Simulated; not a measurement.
## Run report: SnO2, single-point calculation

SnO2 (P4₂/mnm, 6 atoms in the cell), computed with DFT, PBE, PAW with the program's default frozen-core files, scalar-relativistic, no spin polarisation.

Its volume is 0.70 times that of the source entry. It belongs to a series of runs on one base structure; here: volume scaled by 0.7, to set the pressure. Figures and captions count atoms from 1; the log counts them from 0 in places.

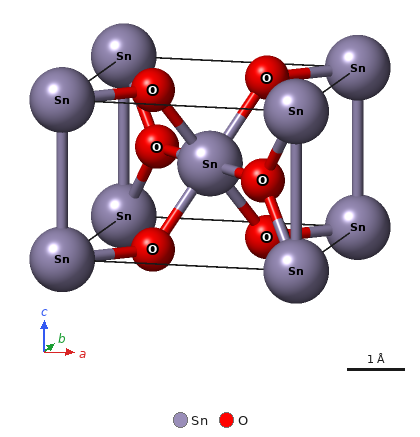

The structure as given in the input (ball-and-stick view of the cell of the calculation, seen slightly off an axis). An atom can appear more than once, as a periodic image. Near neighbours in the periodic cell (some may lie outside the picture): Sn has 6 O at 1.86 Å and 2 Sn at 2.88 Å; O has 3 Sn at 1.86 Å.

Input
```yaml
crystal:
  lattice:
    - [4.2859361154, 0.0, 0.0]
    - [0.0, 4.2859361154, 0.0]
    - [0.0, 0.0, 2.875291369]
  atoms:
    - { symbol: Sn, position: [0.0, 0.0, 0.0] }
    - { symbol: Sn, position: [0.5, 0.5, 0.5] }
    - { symbol: O, position: [0.3065719359, 0.3065719359, 0.0] }
    - { symbol: O, position: [0.6934280641, 0.6934280641, 0.0] }
    - { symbol: O, position: [0.8065719359, 0.1934280641, 0.5] }
    - { symbol: O, position: [0.1934280641, 0.8065719359, 0.5] }
kpoints:
  mp_grid: { grid: [8, 8, 12] }
scf:
  occupations: { method: fermi_dirac, width: 0.08 }
hamiltonian:
  xc: pbe
  pseudopotentials: { kind: paw }
output:
  forces: true
  stress: true
  eigenvalues: true
```

Launch command:
```bash
dft run input.yaml --threads 2 --pin off --max-ram 5120MiB --backend cpu --events-out ev --progress --plain --runs-dir out
```

What the program printed
```
Engine: dft, aarch64-unknown-linux-gnu
Pseudopotentials: kind: paw
Pseudopotential: Sn, paw, valence charge 14, recommended cutoff 420 eV (normal), Sn.paw
Pseudopotential: O, paw, valence charge 6, recommended cutoff 420 eV (normal), O.paw
Functional definition: PBE
  parameter kappa = 0.804
  parameter beta = 0.06672455060314922
  exchange = pbe_x(kappa = kappa, mu = beta*pi^2/3)
  correlation = pbe_c(beta = beta)
Crystal: 6 atoms, lattice volume = 52.817 Å³
Basis set: ecut = 420 eV, 1017 PW (Γ), exchange–correlation on 60×60×40 points (8 copies of the dense FFT grid, shifted against one another)
Bands: 32, of which v1, the nominal top of the filled ones, is band 26 counted from 1 (25 counted from 0)
Symmetry: 16 space group operations
Space group: P42/mnm (ITA 136), of the structure as read, at distance tolerance 3.8e-5 Å
k-points: 105 of 768
Non-local potential: Sn, projectors of the file, l = 0: 2, l = 1: 2, l = 2: 2, l = 3: 2
Non-local potential: O, projectors of the file, l = 0: 2, l = 1: 2, l = 2: 1
PAW form: soft (Blöchl's): semilocal exchange-correlation on the pseudo side does not see the compensation charge
PAW one-centre angular grid: Sn, 590 points (default); XC on 64 Gauss nodes
PAW one-centre angular grid: O, 110 points (default); XC on 64 Gauss nodes
Initial density: superposition of atomic densities (neutral atoms: chi_scale 0, normalization atom), corrected by the library's trained network
Initial wavefunctions: pseudopotential atomic-orbital guess
Functional: x = pbe(κ = 0.804, μ = 0.2195149727645171), c = pbe(β = 0.06672455060314922)
SCF iter   1: F=—  HF=-14310.370755 eV  |F-HF|=—  |Δ(HF+E_count)|=         —  Δρ=4.29e-3  dr2=5.60e-3  ethr=1.77e-3  ⟨swp⟩=6.2  Hψ=15128  notcnv=0  defer=3
preconditioner: auto → Resta (q_TF=auto, 2.721 Å⁻¹)  ε∞=3.6  [insulator: Δε(μ)=5.365 eV  Ē_g=22.902 eV  σ=0.080 eV  W_gap=1.00  n_scr=18 (ndim 8)  ℏωp=36.8 eV  f_vac=0.000  D(μ)=0.00/eV (n_scr^D=0)  ε∞_Penn≈3.6]
SCF iter   2: F=—  HF=-14310.371129 eV  |F-HF|=—  |Δ(HF+E_count)|=   3.73e-4  Δρ=2.16e-3  dr2=1.18e-3  ethr=1.08e-5  ⟨swp⟩=2.2  Hψ=6941  notcnv=0  defer=4
SCF iter   3: F=—  HF=-14310.371281 eV  |F-HF|=—  |Δ(HF+E_count)|=   1.52e-4  Δρ=7.43e-4  dr2=2.04e-4  ethr=2.26e-6  ⟨swp⟩=2.4  Hψ=5405  notcnv=0
automatic band count: iteration 3 solves 31 bands in place of 32: the levels show a gap, and the empty bands left out lie too high to hold charge; the band table lists the bands solved (type scf.n_extra_bands for more)
SCF iter   4: F=—  HF=-14310.371288 eV  |F-HF|=—  |Δ(HF+E_count)|=   6.91e-6  Δρ=1.35e-4  dr2=9.13e-6  ethr=3.91e-7  ⟨swp⟩=2.8  Hψ=6120  notcnv=0
SCF iter   5: F=—  HF=-14310.371092 eV  |F-HF|=—  |Δ(HF+E_count)|=   1.96e-4  Δρ=4.55e-5  dr2=7.72e-7  ethr=1.76e-8  ⟨swp⟩=2.3  Hψ=4961  notcnv=0
SCF iter   6: F=-14310.371093 eV  HF=-14310.371093 eV  |F-HF|=1.88e-8  |Δ(HF+E_count)|=   5.84e-7  Δρ=6.36e-6  dr2=1.18e-8  ethr=1.92e-10  ⟨swp⟩=9.3  Hψ=16965  notcnv=0
SCF 1 converged in 6 iterations: F = -14310.371093 eV  dr2 = 1.18e-8
  greatest PAW one-centre occupation: 0.999 electrons in one spin orbital (limit 2), on the Sn atom at site 0 (counted from 0), in its partial waves of l = 2
SCF converged after 6 iterations
Free energy (F): -14310.371093 eV
Harris-Foulkes:  -14310.371093 eV  (|F-HF|=1.88e-8)
Internal energy: -14310.371093 eV  (E = F + TS)
E sigma→0 (E₀):  -14310.371093 eV
Fermi energy:    17.562616 eV
--- Per-component energies (eV) ---
  E_band       = 150.806048
  E_kinetic    = 1138.599193
  E_local      = -2266.744794  (includes V_loc(G=0)·N_el)
  E_nonlocal   = 144.566645
  E_hartree    = 1311.516602
  E_xc         = -1067.409869
  E_vxc        = -580.970299  (∫ρ·V_xc dr)
  E_paw        = -8943.332149  (= ΣΔE_a)
  E_vpaw       = -907.686083  (= ΣTr[D̂ρ^β])
  E_aug_tail   = 0.010576  (compensation charges beyond the density's cutoff)
  E_ewald      = -4627.577297
  E_smearing   = -0.000000  (= −TS)
  E_closure    = -0.000000  (closes the sum)
  Σ components = -14310.371093   (vs F -14310.371093, Δ=0.00e0)
--- Forces (eV/Å), atoms counted from 1 ---
  atom   1  Sn     0.00000000    -0.00000000     0.00000000
  atom   2  Sn    -0.00000000     0.00000000    -0.00000000
  atom   3  O     -1.43501394    -1.43501394     0.00000000
  atom   4  O      1.43501394     1.43501394    -0.00000000
  atom   5  O     -1.43501394     1.43501394     0.00000000
  atom   6  O      1.43501394    -1.43501394    -0.00000000
  max |Σ_I F_I| component: 1.10e-29 eV/Å
--- Stress (GPa, compression-positive) ---
      135.468910       0.000000       0.000000
        0.000000     135.468910       0.000000
        0.000000       0.000000     178.618363
  P = ⅓ Tr σ = 149.8521 GPa (1498.521 kbar)
--- Band table (eV; the first three rows and the last of 105) ---
  k-point 0: bands = ["-7.5077", "-7.1248", "-5.1574", "-4.8372", "-4.8039", "-4.8039", "-4.4444", "-4.1472", "-4.0915", "-4.0749", "-4.0749", "-3.4934", "-3.4934", "0.6942", "6.0502", "9.5441", "9.5441", "9.7847", "10.3946", "12.3933", "13.5660", "13.6744", "13.6744", "14.0361", "14.0361", "14.7435", "20.1472", "22.9332", "22.9332", "23.8254", "27.0391"]
  k-point 1: bands = ["-7.4412", "-7.0141", "-5.1493", "-5.1493", "-5.1452", "-4.8001", "-4.4329", "-4.1429", "-4.1329", "-4.1329", "-4.0922", "-3.0390", "-3.0390", "0.6048", "5.9393", "9.6532", "9.6532", "9.7907", "10.4453", "11.9524", "13.3813", "13.3813", "13.5151", "13.9809", "13.9809", "14.6402", "20.5189", "23.3213", "23.3213", "24.0868", "26.7271"]
  k-point 2: bands = ["-7.2530", "-6.6996", "-5.7260", "-5.7260", "-5.1059", "-4.6944", "-4.4004", "-4.2075", "-4.2075", "-4.1279", "-4.0952", "-2.2363", "-2.2363", "0.3168", "5.6796", "9.8313", "9.9587", "9.9587", "10.5978", "10.9405", "12.5742", "12.5742", "13.2426", "13.9176", "13.9176", "14.3440", "21.4571", "24.2976", "24.2976", "24.7492", "26.1654"]
  k-point 104: bands = ["-7.0245", "-7.0245", "-6.0766", "-6.0766", "-4.4714", "-4.4714", "-4.1543", "-4.1543", "-4.0435", "-4.0435", "-2.5489", "-2.5489", "-0.0412", "-0.0412", "5.1729", "5.1729", "8.2249", "8.2249", "12.3459", "12.3459", "12.6256", "12.6256", "13.4657", "13.4657", "13.4836", "13.4836", "23.3341", "23.3341", "25.0171", "25.0171", "28.8609"]
```

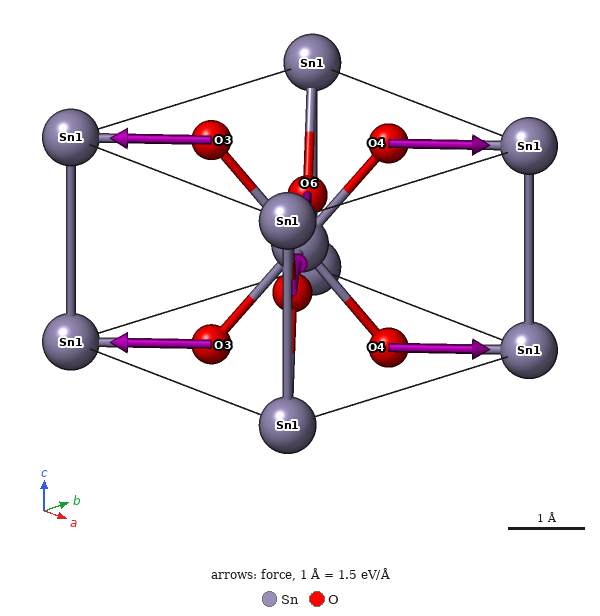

Forces on the atoms as pink arrows (ball-and-stick view of the cell of the calculation, seen at an oblique angle; atoms are numbered from 1 in the order of the input). The largest act on all 4 O atoms (2.03 eV/Å). The geometry is not a stationary point of this energy.

Results in brief

| quantity | value |
| --- | --- |
| outcome | converged |
| space group (tolerance 0.01 Å) | P4₂/mnm (136) |
| electrons treated | 52 |
| free energy | −14310.3711 eV |
| Fermi energy | 17.563 eV |
| gap on the k-point mesh | 5.40 eV |
| pressure | 149.85 GPa |
| largest force (length of the vector) | 2.029 eV/Å |
| hardware | 2 threads of Arm Neoverse V2, 112 GiB of memory available, shared host |
| wall time | 4.1 s (CPU time 8 s) |
| peak memory | 0.41 GiB |

The cell is under a pressure of 150 GPa at this level, so it is not at its equilibrium volume.
